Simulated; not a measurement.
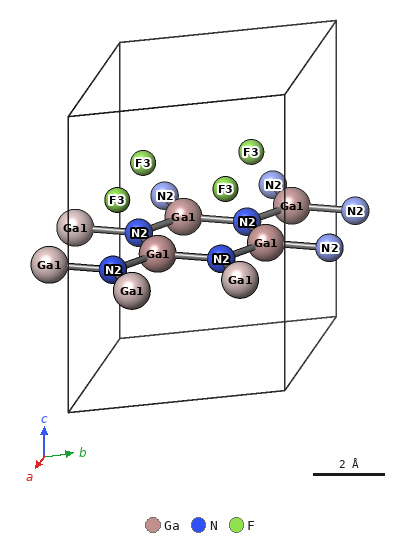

*The structure (ball-and-stick view of the 2 × 2 repeat of the cell, with the vacuum cut short, seen slightly off an axis; neighbours outside the cell are drawn fainter; atoms are numbered from 1 in the order of the input). An atom can appear more than once, as a periodic image.*

**Run report: GaNF, single-point calculation**

The run: single-point calculation of GaNF (slab, 3 atoms in the cell). Method and program: DFT, PBE, dispersion d3bj, plane waves, PAW, PAW set soft_1, spin-polarised.

Figures and captions count atoms from 1; the log counts them from 0 in places.

**Input file**
```yaml
crystal:
  lattice:
    - [3.2065728121, 0.0, 0.0]
    - [-1.603286406, 2.7769735144, 0.0]
    - [0.0, 0.0, 15.5]
  atoms:
    - { symbol: Ga, position: [0.3333333333, 0.6666666667, 0.2580645161] }
    - { symbol: "N", position: [0.6666666667, 0.3333333333, 0.2580645161] }
    - { symbol: F, position: [0.5, 1.3333333333, 0.3817411437], spin: 1.0 }
basis:
  ecutwfc: 420
kpoints:
  mp_grid: { grid: [7, 7, 1] }
hamiltonian:
  xc: pbe
  pseudopotentials: { kind: paw, paw: { folder: soft_1 } }
  dispersion: d3bj
scf:
  occupations: { method: gaussian, width: 0.05 }
  initial_density: { chi_scale: 0.1 }
output:
  forces: true
  eigenvalues: true
magnetization:
  spin_polarized: true
efield:
  axis: 3
  dipole_correction: true
  ramp_width: 0.04
```

Hardware: 1 thread of Intel Xeon @ 2.50GHz (Skylake/Cascade Lake), 32 GiB of memory available, shared host.

Run as:
```bash
dft run input.yaml --threads 1 --pin off --max-ram 3072MiB --backend cpu --events-out ev --progress --plain --runs-dir out
```

**What the program printed**
```
Engine: dft, x86_64-unknown-linux-gnu
Pseudopotentials: kind: paw
Pseudopotential: Ga, paw, valence charge 13, recommended cutoff 420 eV (normal), [file]
Pseudopotential: N, paw, valence charge 5, recommended cutoff 420 eV (normal), [file]
Pseudopotential: F, paw, valence charge 7, recommended cutoff 420 eV (normal), [file]
Functional definition: PBE
  parameter kappa = 0.804
  parameter beta = 0.06672455060314922
  exchange = pbe_x(kappa = kappa, mu = beta*pi^2/3)
  correlation = pbe_c(beta = beta)
Crystal: 3 atoms, lattice volume = 138.021 Å³
Basis set: ecut = 420 eV, 2763 PW (Γ), exchange–correlation on 48×48×216 points (8 copies of the dense FFT grid, shifted against one another)
Bands: 17, of which v1, the nominal top of the filled ones, is band 13 counted from 1 (12 counted from 0)
Symmetry: 1 space group operations
k-points: 25 of 49 (time reversal used)
Non-local potential: Ga, projectors of the file, l = 0: 2, l = 1: 2, l = 2: 3, l = 3: 1
Non-local potential: N, projectors of the file, l = 0: 2, l = 1: 2, l = 2: 1
Non-local potential: F, projectors of the file, l = 0: 2, l = 1: 2, l = 2: 1
PAW form: soft (Blöchl's): semilocal exchange-correlation on the pseudo side does not see the compensation charge
PAW one-centre angular grid: Ga, 590 points (default); XC on 64 Gauss nodes
PAW one-centre angular grid: N, 110 points (default); XC on 64 Gauss nodes
PAW one-centre angular grid: F, 110 points (default); XC on 64 Gauss nodes
Initial density: superposition of atomic densities (chi_scale 0.1, normalization cell, long waves kept whole (reshape's long-wave potential 4.57 eV rms))
Starting moments: Σ|m| = 1 μB on 1 of 3 sites
Initial wavefunctions: pseudopotential atomic-orbital guess
Functional: x = pbe(κ = 0.804, μ = 0.2195149727645171), c = pbe(β = 0.06672455060314922)
SCF iter   1: F=—  HF=-5032.131923 eV  |F-HF|=—  |Δ(HF+E_count)|=         —  Δρ=2.26e-1 (↑2.26e-1 ↓1.66e-1)  dr2=6.84e2  dr2_m=1.33e0  M=0.005 μB ∫|m|=0.027 μB  β_m=0.30  ethr=3.10e-3  p=-1.032 e·Å  D=-1.35e0 V/Å  ΔV_dip=20.96 eV  dr2_dipole=2.53e2  V_vac-E_F(+/−)=17.93/-3.04 eV  ⟨swp⟩=10.6  Hψ=7330  notcnv=0
efield: sawtooth ramp at fractional position 0.7999 (placed from the atoms, in the widest stretch of the axis that holds none; the zero of the levels goes with the place), width 0.0400; the density the first Hamiltonian is built on has a dipole p = -1.032 e·Å; the dipole correction subtracts the counter field D = -1.35e0 V/Å, which shifts the + side's vacuum level by +20.96 eV against the − side's; the planar-averaged density in the ramp window peaks in size at 1.7e-5 e/Å³
preconditioner: auto → none  [insulator: Δε(μ)=0.197 eV  Ē_g=18.387 eV  σ=0.050 eV  W_gap=0.92  n_scr=10 (ndim 8)  ℏωp=15.8 eV  f_vac=0.667  D(μ)=1.21/eV (n_scr^D=6)  ε∞_Penn≈1.7]
SCF iter   2: F=—  HF=-5439.199949 eV  |F-HF|=—  |Δ(HF+E_count)|=    4.07e2  Δρ=5.69e-1 (↑5.59e-1 ↓5.69e-1)  dr2=7.28e3  dr2_m=6.09e-1  M=0.052 μB ∫|m|=0.108 μB  β_m=0.30  ethr=3.10e-3  p=4.862 e·Å  D=6.37e0 V/Å  ΔV_dip=-98.81 eV  dr2_dipole=5.11e3  V_vac-E_F(+/−)=-14.68/84.04 eV  ⟨swp⟩=33.7  Hψ=30499  notcnv=0  defer=191  κ⁻¹=1.0e0(r=1)
SCF iter   3: F=—  HF=-5049.806630 eV  |F-HF|=—  |Δ(HF+E_count)|=    3.89e2  Δρ=1.54e-1 (↑1.32e-1 ↓1.54e-1)  dr2=1.91e2  dr2_m=2.26e-1  M=0.051 μB ∫|m|=0.068 μB  β_m=0.30  ethr=3.10e-3  p=0.117 e·Å  D=1.54e-1 V/Å  ΔV_dip=-2.38 eV  dr2_dipole=1.32e1  V_vac-E_F(+/−)=47.21/49.90 eV  ⟨swp⟩=17.9  Hψ=16569  notcnv=0  defer=86  κ⁻¹=2.1e-2(r=2)
SCF iter   4: F=—  HF=-4999.800119 eV  |F-HF|=—  |Δ(HF+E_count)|=    5.00e1  Δρ=8.79e-2 (↑7.30e-2 ↓8.79e-2)  dr2=6.11e1  dr2_m=1.01e-1  M=0.115 μB ∫|m|=0.135 μB  β_m=0.30  ethr=3.10e-3  p=-0.027 e·Å  D=-3.51e-2 V/Å  ΔV_dip=0.54 eV  dr2_dipole=4.05e0  V_vac-E_F(+/−)=38.25/37.91 eV  ⟨swp⟩=12.4  Hψ=5566  notcnv=0  defer=57  κ⁻¹=3.2e-4(r=3)
SCF iter   5: F=—  HF=-4987.405421 eV  |F-HF|=—  |Δ(HF+E_count)|=    1.24e1  Δρ=5.91e-2 (↑5.02e-2 ↓5.91e-2)  dr2=3.35e1  dr2_m=5.29e-2  M=0.215 μB ∫|m|=0.228 μB  β_m=0.30  ethr=3.10e-3  p=-0.139 e·Å  D=-1.82e-1 V/Å  ΔV_dip=2.83 eV  dr2_dipole=2.33e0  V_vac-E_F(+/−)=33.60/30.94 eV  ⟨swp⟩=8.1  Hψ=3301  notcnv=0  defer=33  κ⁻¹=2.0e-5(r=4)
SCF iter   6: F=—  HF=-4978.290411 eV  |F-HF|=—  |Δ(HF+E_count)|=    9.12e0  Δρ=2.82e-2 (↑2.61e-2 ↓2.82e-2)  dr2=1.02e1  dr2_m=2.38e-2  M=0.292 μB ∫|m|=0.303 μB  β_m=1.00  ethr=3.10e-3  p=-0.321 e·Å  D=-4.21e-1 V/Å  ΔV_dip=6.53 eV  dr2_dipole=3.72e-1  V_vac-E_F(+/−)=27.80/21.39 eV  ⟨swp⟩=8.2  Hψ=3130  notcnv=0  defer=27  κ⁻¹=2.1e-6(r=5)
SCF iter   7: F=—  HF=-4977.919394 eV  |F-HF|=—  |Δ(HF+E_count)|=   3.71e-1  Δρ=2.92e-2 (↑2.92e-2 ↓2.66e-2)  dr2=9.86e0  dr2_m=4.08e-2  M=0.505 μB ∫|m|=0.519 μB  β_m=1.00  ethr=3.10e-3  p=-0.360 e·Å  D=-4.72e-1 V/Å  ΔV_dip=7.31 eV  dr2_dipole=3.45e-1  V_vac-E_F(+/−)=27.44/20.25 eV  ⟨swp⟩=3.3  Hψ=1621  notcnv=0  defer=18  κ⁻¹=6.5e-7(r=6)
SCF iter   8: F=—  HF=-4974.326333 eV  |F-HF|=—  |Δ(HF+E_count)|=    3.59e0  Δρ=1.84e-2 (↑1.84e-2 ↓1.56e-2)  dr2=1.84e0  dr2_m=1.62e-1  M=0.775 μB ∫|m|=0.799 μB  β_m=1.00  ethr=3.10e-3  p=-0.602 e·Å  D=-7.90e-1 V/Å  ΔV_dip=12.24 eV  dr2_dipole=7.52e-2  V_vac-E_F(+/−)=21.71/9.55 eV  ⟨swp⟩=8.6  Hψ=3856  notcnv=0  defer=18  κ⁻¹=3.9e-8(r=7)
SCF iter   9: F=—  HF=-4974.099699 eV  |F-HF|=—  |Δ(HF+E_count)|=   2.27e-1  Δρ=1.31e-2 (↑1.23e-2 ↓1.31e-2)  dr2=1.52e0  dr2_m=7.98e-2  M=1.000 μB ∫|m|=1.036 μB  β_m=1.00  ethr=3.10e-3  p=-0.565 e·Å  D=-7.41e-1 V/Å  ΔV_dip=11.49 eV  dr2_dipole=6.53e-2  V_vac-E_F(+/−)=20.22/8.80 eV  ⟨swp⟩=3.5  Hψ=1713  notcnv=0  defer=17  κ⁻¹=2.4e-8(r=8)
SCF iter  10: F=—  HF=-4973.591086 eV  |F-HF|=—  |Δ(HF+E_count)|=   5.09e-1  Δρ=6.35e-3 (↑5.89e-3 ↓6.35e-3)  dr2=5.65e-1  dr2_m=5.50e-3  M=1.000 μB ∫|m|=1.052 μB  β_m=1.00  ethr=3.10e-3  p=-0.642 e·Å  D=-8.41e-1 V/Å  ΔV_dip=13.04 eV  dr2_dipole=2.75e-1  V_vac-E_F(+/−)=17.52/4.54 eV  ⟨swp⟩=8.6  Hψ=2730  notcnv=0  defer=32  κ⁻¹=5.1e-8(r=8)
SCF iter  11: F=—  HF=-4973.467609 eV  |F-HF|=—  |Δ(HF+E_count)|=   1.23e-1  Δρ=4.50e-3 (↑4.14e-3 ↓4.50e-3)  dr2=2.74e-1  dr2_m=1.28e-3  M=1.000 μB ∫|m|=1.055 μB  β_m=1.20  ethr=2.26e-3  p=-0.607 e·Å  D=-7.96e-1 V/Å  ΔV_dip=12.34 eV  dr2_dipole=1.83e-1  V_vac-E_F(+/−)=15.93/3.65 eV  ⟨swp⟩=4.5  Hψ=1641  notcnv=0  defer=46
Mixer restart at iter 11: flushing history
spin-set hold released at iteration 11 (site moments contracting): the magnetisation degrees of freedom join the quasi-Newton model from the next iteration; the mixer history was flushed
SCF iter  12: F=—  HF=-4973.342913 eV  |F-HF|=—  |Δ(HF+E_count)|=   1.25e-1  Δρ=8.20e-3 (↑2.58e-3 ↓8.20e-3)  dr2=2.37e-1  dr2_m=1.50e-2  M=1.000 μB ∫|m|=1.055 μB  β_m=1.20  ethr=1.10e-3  p=-0.448 e·Å  D=-5.88e-1 V/Å  ΔV_dip=9.11 eV  dr2_dipole=5.28e-3  V_vac-E_F(+/−)=13.26/4.19 eV  ⟨swp⟩=6.2  Hψ=1848  notcnv=0  defer=33  κ⁻¹=1.0e0(r=1)
density mixer auto → broyden: gapped, with few screened modes (density of states about μ 0.47 of a free-electron gas's, 10 screened modes)
SCF iter  13: F=—  HF=-4973.304269 eV  |F-HF|=—  |Δ(HF+E_count)|=   3.86e-2  Δρ=2.48e-3 (↑2.19e-3 ↓2.48e-3)  dr2=5.36e-2  dr2_m=2.72e-3  M=1.000 μB ∫|m|=1.060 μB  β_m=1.20  ethr=9.48e-4  p=-0.428 e·Å  D=-5.62e-1 V/Å  ΔV_dip=8.71 eV  dr2_dipole=3.74e-2  V_vac-E_F(+/−)=12.45/3.78 eV  ⟨swp⟩=3.8  Hψ=1544  notcnv=0  defer=29  κ⁻¹=1.3e-1(r=2)
SCF iter  14: F=—  HF=-4973.269554 eV  |F-HF|=—  |Δ(HF+E_count)|=   3.47e-2  Δρ=1.48e-3 (↑1.28e-3 ↓1.48e-3)  dr2=1.06e-2  dr2_m=2.20e-4  M=1.000 μB ∫|m|=1.063 μB  β_m=1.20  ethr=2.14e-4  p=-0.321 e·Å  D=-4.21e-1 V/Å  ΔV_dip=6.53 eV  dr2_dipole=5.06e-3  V_vac-E_F(+/−)=10.31/3.79 eV  ⟨swp⟩=5.0  Hψ=1540  notcnv=0  defer=28  κ⁻¹=1.5e-2(r=3)
SCF iter  15: F=—  HF=-4973.266984 eV  |F-HF|=—  |Δ(HF+E_count)|=   2.57e-3  Δρ=5.38e-4 (↑3.83e-4 ↓5.38e-4)  dr2=2.46e-3  dr2_m=2.39e-5  M=1.000 μB ∫|m|=1.063 μB  β_m=1.20  ethr=4.25e-5  p=-0.268 e·Å  D=-3.51e-1 V/Å  ΔV_dip=5.44 eV  dr2_dipole=1.28e-5  V_vac-E_F(+/−)=9.28/3.84 eV  ⟨swp⟩=4.2  Hψ=1313  notcnv=0  defer=26  κ⁻¹=2.8e-3(r=4)
SCF iter  16: F=—  HF=-4973.267136 eV  |F-HF|=—  |Δ(HF+E_count)|=   1.52e-4  Δρ=2.52e-4 (↑1.86e-4 ↓2.52e-4)  dr2=1.55e-4  dr2_m=8.42e-6  M=1.000 μB ∫|m|=1.063 μB  β_m=1.20  ethr=9.85e-6  p=-0.260 e·Å  D=-3.40e-1 V/Å  ΔV_dip=5.28 eV  dr2_dipole=2.48e-5  V_vac-E_F(+/−)=9.08/3.81 eV  ⟨swp⟩=3.6  Hψ=1351  notcnv=0  defer=25  κ⁻¹=6.1e-4(r=5)
SCF iter  17: F=—  HF=-4973.267222 eV  |F-HF|=—  |Δ(HF+E_count)|=   8.56e-5  Δρ=1.07e-4 (↑1.07e-4 ↓1.05e-4)  dr2=2.29e-5  dr2_m=9.39e-8  M=1.000 μB ∫|m|=1.063 μB  β_m=1.20  ethr=6.21e-7  p=-0.257 e·Å  D=-3.37e-1 V/Å  ΔV_dip=5.23 eV  dr2_dipole=8.00e-8  V_vac-E_F(+/−)=9.04/3.81 eV  ⟨swp⟩=2.9  Hψ=1485  notcnv=0  defer=27  κ⁻¹=3.4e-5(r=6)
SCF iter  18: F=—  HF=-4973.267252 eV  |F-HF|=—  |Δ(HF+E_count)|=   3.06e-5  Δρ=3.92e-5 (↑3.59e-5 ↓3.92e-5)  dr2=2.73e-6  dr2_m=4.20e-8  M=1.000 μB ∫|m|=1.064 μB  β_m=1.20  ethr=9.17e-8  p=-0.257 e·Å  D=-3.37e-1 V/Å  ΔV_dip=5.22 eV  dr2_dipole=7.71e-8  V_vac-E_F(+/−)=9.03/3.81 eV  ⟨swp⟩=2.4  Hψ=1467  notcnv=0  defer=27  κ⁻¹=3.0e-6(r=7)
SCF iter  19: F=—  HF=-4973.267259 eV  |F-HF|=—  |Δ(HF+E_count)|=   6.45e-6  Δρ=1.53e-5 (↑1.45e-5 ↓1.53e-5)  dr2=4.46e-7  dr2_m=2.77e-8  M=1.000 μB ∫|m|=1.064 μB  β_m=1.20  ethr=1.09e-8  p=-0.257 e·Å  D=-3.37e-1 V/Å  ΔV_dip=5.22 eV  dr2_dipole=3.05e-8  V_vac-E_F(+/−)=9.03/3.81 eV  ⟨swp⟩=2.8  Hψ=1489  notcnv=0  defer=24  κ⁻¹=1.3e-6(r=8)
iter 20 met the thresholds in force, and the SCF goes on: an eigenvalue changes by 5.35 meV, over its tolerance of 0.50 meV (output.eigenvalues, Limitations)
SCF iter  20: F=-4973.267262 eV  HF=-4973.267261 eV  |F-HF|=2.71e-7  |Δ(HF+E_count)|=   2.70e-6  Δρ=4.97e-6 (↑4.97e-6 ↓4.57e-6)  dr2=4.47e-8  dr2_m=5.75e-10  M=1.000 μB ∫|m|=1.064 μB  β_m=1.20  ethr=4.00e-10  p=-0.257 e·Å  D=-3.36e-1 V/Å  ΔV_dip=5.22 eV  dr2_dipole=6.16e-11  V_vac-E_F(+/−)=9.02/3.81 eV  ⟨swp⟩=13.5  Hψ=8051  notcnv=0  κ⁻¹=1.8e-7(r=8)
iter 21 met the thresholds in force, and the SCF goes on: an eigenvalue changes by 2.13 meV, over its tolerance of 0.50 meV (output.eigenvalues, Limitations)
SCF iter  21: F=-4973.267262 eV  HF=-4973.267262 eV  |F-HF|=4.16e-8  |Δ(HF+E_count)|=   2.39e-7  Δρ=2.24e-6 (↑2.07e-6 ↓2.24e-6)  dr2=9.14e-9  dr2_m=4.70e-10  M=1.000 μB ∫|m|=1.064 μB  β_m=1.00  ethr=1.79e-10  p=-0.257 e·Å  D=-3.36e-1 V/Å  ΔV_dip=5.22 eV  dr2_dipole=1.46e-10  V_vac-E_F(+/−)=9.02/3.81 eV  ⟨swp⟩=5.0  Hψ=3662  notcnv=0
Mixer restart at iter 21: flushing history
SCF iter  22: F=-4973.267262 eV  HF=-4973.267262 eV  |F-HF|=3.66e-8  |Δ(HF+E_count)|=   5.00e-8  Δρ=2.57e-6 (↑1.48e-6 ↓2.57e-6)  dr2=3.40e-8  dr2_m=8.52e-10  M=1.000 μB ∫|m|=1.064 μB  ethr=3.65e-11  p=-0.257 e·Å  D=-3.36e-1 V/Å  ΔV_dip=5.22 eV  dr2_dipole=5.29e-9  V_vac-E_F(+/−)=9.02/3.81 eV  ⟨swp⟩=4.3  Hψ=3399  notcnv=0
SCF 1 converged in 22 iterations: F = -4973.267262 eV  dr2 = 3.40e-8
  greatest PAW one-centre occupation: 0.996 electrons in one spin orbital (limit 2), on the Ga atom at site 0 (counted from 0), in its partial waves of l = 2
```

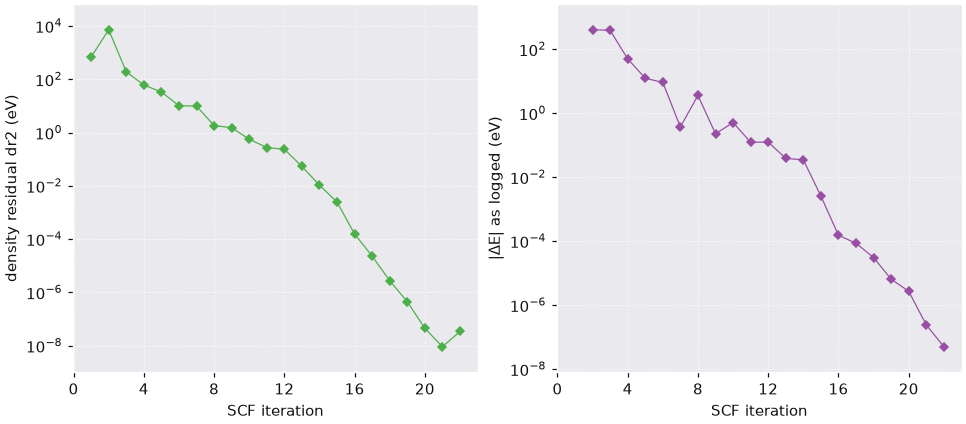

*Convergence of the self-consistent field: density residual dr2 and size of the energy change against the SCF iteration.*

The residual falls unevenly and jumps up by a factor of two or more 2 times on the way down.

```
this state was not tested for a lower state beside it, because the mixer in use, unlike msr1, does not test its closes by its own steps (another_mixer; see scf.mixing.algorithm and scf.lower_state_search)
SCF converged after 22 iterations
an eigenvalue changed by more than its tolerance at an iteration that met the thresholds in force, so the SCF went on 2 times, its first undamped step at iteration 21: the last check found none over its tolerance
Magnetization: 1.0000 μB (13.0000 up, 12.0000 down)
Absolute magnetization: 1.0634 μB (∫|ρ↑−ρ↓|, with the PAW one-centre terms)
Spin contamination: 0.0028 ħ² per cell (⟨S²⟩ above its minimum at these occupations)
Per-site moments (μB) at R_I (Å): [(0.005471907027933826, 0.7636677163819777), (0.3102452549310151, 0.7636677163819777), (0.501998777773723, 0.8209119058018938)]
Free energy (F): -4973.267262 eV
Harris-Foulkes:  -4973.267262 eV  (|F-HF|=3.66e-8)
Internal energy: -4973.267262 eV  (E = F + TS)
E sigma→0 (E₀):  -4973.267262 eV
Fermi energy:    -3.258297 eV
Dipole field:    D = -0.336575 V/Å  (p = -0.256723 e·Å, saw-weighted, corrected)
Work function:   Φ+ = 9.0249 eV   Φ− = 3.8079 eV
Levels:          The Fermi level and band energies are counted from a zero that moves with the ramp; work functions are not
--- Per-component energies (eV) ---
  E_band       = -330.522221
  E_kinetic    = 432.642447
  E_local      = -12368.605667  (includes V_loc(G=0)·N_el)
  E_nonlocal   = 32.482187
  E_hartree    = 6154.011374
  E_xc         = -196.840156
  E_vxc        = -226.187458  (∫ρ·V_xc dr)
  E_paw        = -2327.281353  (= ΣΔE_a)
  E_vpaw       = -505.416543  (= ΣTr[D̂ρ^β])
  E_aug_tail   = 0.001315  (compensation charges beyond the density's cutoff)
  E_efield     = 0.043203  (sawtooth field / dipole correction)
  E_vefield    = -3.462252  (∫n·V_field dr)
  E_ewald      = 3300.530343
  E_disp       = -0.250956  (pairwise vdW)
  E_smearing   = -0.000000  (= −TS)
  E_closure    = 0.000000  (closes the sum)
  Σ components = -4973.267262   (vs F -4973.267262, Δ=0.00e0)
--- Forces (eV/Å), atoms counted from 1 ---
  atom   1  Ga     0.10555694    -0.10730088     1.93235504
  atom   2  N      0.50593354    -0.07246063    -1.93725660
  atom   3  F     -0.61148759     0.17976072     0.00505333
  max |Σ_I F_I| component: 1.52e-4 eV/Å
--- Band table (eV; the first three rows and the last of 50) ---
  k-point 0 ↑: bands = ["-24.7245", "-19.9454", "-17.8486", "-17.8482", "-17.5454", "-17.5416", "-16.8711", "-8.4118", "-5.6363", "-5.4204", "-4.8766", "-4.5211", "-4.3700", "-1.7186", "0.2437", "2.1391", "4.0666"]
  k-point 1 ↑: bands = ["-24.6941", "-19.8071", "-17.8424", "-17.7913", "-17.5660", "-17.5474", "-16.7855", "-8.2604", "-6.7112", "-5.7858", "-5.0041", "-4.8284", "-4.2734", "-0.8586", "0.7780", "2.4181", "4.2015"]
  k-point 2 ↑: bands = ["-24.6259", "-19.5237", "-17.7874", "-17.6584", "-17.6151", "-17.5545", "-16.4918", "-8.8774", "-7.8855", "-6.3501", "-5.4546", "-5.0043", "-3.9913", "0.1459", "1.8702", "2.8547", "4.5390"]
  k-point 24 ↓: bands = ["-23.6029", "-19.0733", "-17.7536", "-17.6196", "-17.5634", "-17.5506", "-15.9129", "-9.5925", "-7.1916", "-6.2850", "-5.1256", "-4.6320", "-2.2013", "1.1439", "2.7317", "3.6953", "4.8198"]
```

**Key numbers**

```tsv
quantity	value
outcome	converged
electrons treated	25
free energy	−4973.2673 eV
Fermi energy	−3.258 eV
gap on the k-point mesh	0.44 eV
net moment of the cell	1.00 μB
integrated absolute moment	1.06 μB
largest force (length of the vector)	2.004 eV/Å
wall time	49 s
peak memory	0.44 GiB
```

**Remarks**

Settings chosen away from the usual ones: scf.initial_density.chi_scale set to 0.1; kpoints.mp_grid.grid set to [7, 7, 1] (from [9, 9, 1]). These settings are looser than, or depart from, a standard set-up, so the numbers are not reference values for this system. Notes on the run: the state was not tested for a lower one. So coarse a mesh can miss the band edges, so the true gap of this method can be much smaller, or zero.
